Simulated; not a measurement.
# S on Mo(110): the work function

The potential energy of an electron, averaged over planes parallel to the surface, for a clean slab of Mo(110) and one with S on its upper face (PBEsol). Zero is each slab's Fermi level.

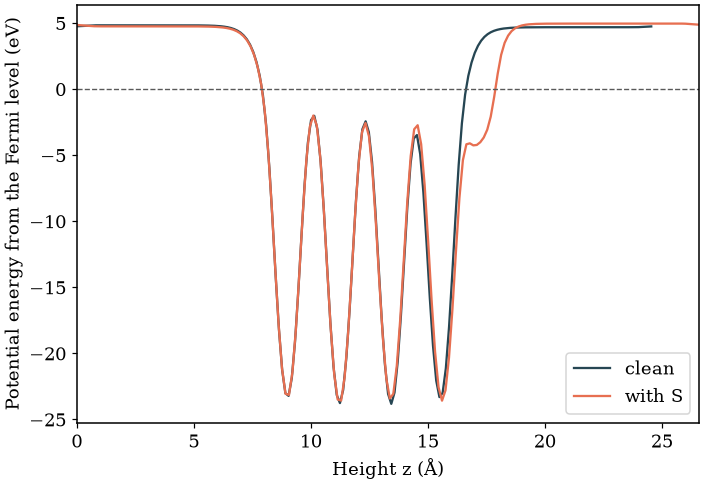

There is one S atom to 14.0 Å² of surface. S raises the work function of the covered face from 4.68 to 4.96 eV; the bare lower face of the same slab stays at 4.75 eV. A rise means that the layer carries a dipole with its negative end outwards, of 0.02 e Å for each adsorbate. The slopes at the cell's edges are the counter-step of the dipole correction.

Unless a measurement is named, the values are calculated.

Wall times of the underlying runs (PBEsol, cutoff 420 eV), all on 4 threads of Arm Neoverse V2, shared host:

| run | formula | atoms | k-mesh | wall time |
| --- | --- | --- | --- | --- |
| relaxation of atoms | Mo | 4 | 12×12×1 | 31 s |
| relaxation of atoms and DOS | Mo8S | 18 | 6×6×1 | 5.2 min |
